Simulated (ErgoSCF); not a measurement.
# One shape, several levels: SiH4 (silane)

Aim: a comparison of 6 runs (HF/STO-3G, HF/3-21G, HF/def2-SVP, CAM-B3LYP/STO-3G, PBE0/pcseg-0, B3LYP/6-31G*) of SiH4 (silane). 

Program for the calculation: ErgoSCF 3.8.

### Step 1. The molecule

The species is SiH4 (5 atoms), meant as a singlet with charge 0. As SMILES, `[SiH4]`. Geometry: relaxed at PBE0-D4/def2-TZVP.

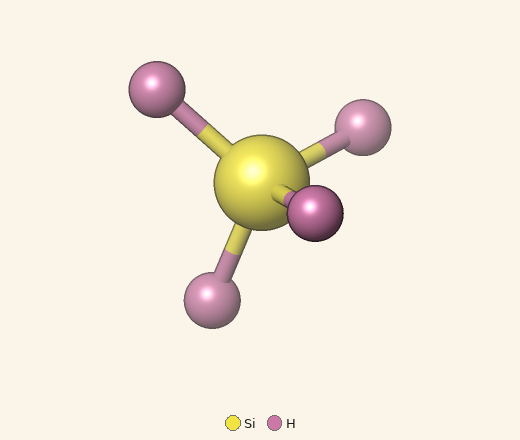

Viewed from a chosen angle; silicon yellow, hydrogen pink.

### Step 2. The energy at HF/STO-3G (run 1)

input.xyz reads:

```xyz
5

Si     0.000000     0.000000    -0.000100
H      0.967600    -0.688400     0.890900
H     -1.331000     0.044900     0.656000
H     -0.105100    -0.740300    -1.282600
H      0.468500     1.383800    -0.264200
```

job.ego reads:

```
set_nthreads(1)
molecule "input.xyz"
scf.use_diagonalization = 1
spin_polarization = 0
scf.output_mulliken_pop = 1
basis = "STO-3G"
tmpdir = "."
scf.max_number_of_iterations = 120
run "HF"
```

The basis set STO-3G is read from a file made from the Basis Set Exchange's data (not shown).

Started as:

```console
ergo job.ego
```

Standard output:

```text
[...]
INSC SCF_general constructor, number of basis functions: 13
[...]
INSC Energy   1 =       -241.68524636193
[...]
INDE E_LUMO =          0.51634923391
[...]
INSC Energy   7 =       -287.90906906872  ( diff     -0.000000000686100 )
[...]
RESC CONVERGED after   7 iterations.
RESC FINAL ENERGY:       -287.90906906872
[...]
INSC SCF: dipole_moment_x [atomic units] =       0.00000286
INSC SCF: dipole_moment_y [atomic units] =       0.00001699
INSC SCF: dipole_moment_z [atomic units] =      -0.00025390
[...]
```

It took 0.44 s on 1 thread of Arm Neoverse V2, shared host; peak memory 0.26 GiB.

### Step 3. The energy at HF/3-21G (run 2)

run.inp reads:

```
set_nthreads("env")
molecule_inline
Si     0.00000000     0.00000000    -0.00018897
H      1.82849900    -1.30088746     1.68355700
H     -2.51522547     0.08484870     1.23966034
H     -0.19861022    -1.39896425    -2.42376273
H      0.88533669     2.61500301    -0.49926564
EOF
scf.output_mulliken_pop = 1
tmpdir = "."
basis = "3-21G"
scf.max_number_of_iterations = 120
scf.use_diagonalization = 1
run "HF"
```

The basis set 3-21G is read from a file made from the Basis Set Exchange's data (not shown).

Started as:

```console
ergo run.inp
```

Standard output:

```text
[...]
INSC SCF_general constructor, number of basis functions: 21
[...]
INSC Energy   1 =       -175.71490836108
[...]
INDE E_LUMO =          0.18387066717
[...]
INSC Energy  10 =       -289.68697634859  ( diff     -0.000000000001251 )
[...]
RESC CONVERGED after  10 iterations.
RESC FINAL ENERGY:       -289.68697634859
[...]
INSC SCF: dipole_moment_x [atomic units] =      -0.00000144
INSC SCF: dipole_moment_y [atomic units] =      -0.00000853
INSC SCF: dipole_moment_z [atomic units] =      -0.00026183
[...]
```

Run time: 0.5 s. Hardware: 1 thread of Arm Neoverse V2, shared host; peak memory 0.26 GiB.

Runs 3 to 5 aren't shown in full; the table further down has their settings and results.

### Step 4. The energy at B3LYP/6-31G(d) (spherical functions) (run 6)

ergo.in reads:

```
set_nthreads(1)
XC.sparse_mode = 0
scf.use_diagonalization = 1
scf.output_mulliken_pop = 1
basis = "6-31G*"
scf.max_number_of_iterations = 120
tmpdir = "."
XC.radint = 1e-11
XC.angint = 41
molecule_inline
Si   0.00000000   0.00000000  -0.00018897
H    1.82849900  -1.30088746   1.68355700
H   -2.51522547   0.08484870   1.23966034
H   -0.19861022  -1.39896425  -2.42376273
H    0.88533669   2.61500301  -0.49926564
EOF
run "B3LYP-G"
```

The basis set 6-31G* is read from a file made from the Basis Set Exchange's data (not shown).

Started as:

```console
ergo ergo.in
```

Standard output:

```text
[...]
INDF Weighted mixed functional:
[...]
INSC Energy   1 =       -154.86642350878
[...]
INDE E_LUMO =          0.05128077831
[...]
INSC Energy  10 =       -291.88196310426  ( diff     -0.000000000000853 )
[...]
RESC CONVERGED after  10 iterations.
RESC FINAL ENERGY:       -291.88196310426
[...]
INSC SCF: dipole_moment_x [atomic units] =      -0.00000196
INSC SCF: dipole_moment_y [atomic units] =      -0.00001169
INSC SCF: dipole_moment_z [atomic units] =      -0.00021421
[...]
```

Wall time 1.8 s (1 thread of Arm Neoverse V2, shared host); peak memory 0.26 GiB.

### Step 5. All runs side by side

| run | level | integration grid | radint | energy (Eh) | dipole moment (D) | wall time |
| --- | --- | --- | --- | --- | --- | --- |
| 1 | HF/STO-3G | – | – | -287.909069 | 0.00 | 0.44 s |
| 2 | HF/3-21G | – | – | -289.686976 | 0.00 | 0.5 s |
| 3 | HF/def2-SVP | – | – | -291.153911 | 0.00 | 1.4 s |
| 4 | CAM-B3LYP/STO-3G | Turbo | 1e-11 | -288.491565 | 0.00 | 0.93 s |
| 5 | PBE0/pcseg-0 | Turbo | – | -291.364602 | 0.00 | 0.91 s |
| 6 | B3LYP/6-31G* (spherical functions) | Turbo | 1e-11 | -291.881963 | 0.00 | 1.8 s |

### Step 6. Outcome

```
            quantity          value
 run 6: total energy  -291.88196 Eh
run 6: dipole moment         0.00 D
```

Totals of different functionals can't be ranked against each other. In runs 1, 4 the basis is minimal, so the values are rough. All runs together took 6 s, the longest 1.8 s.
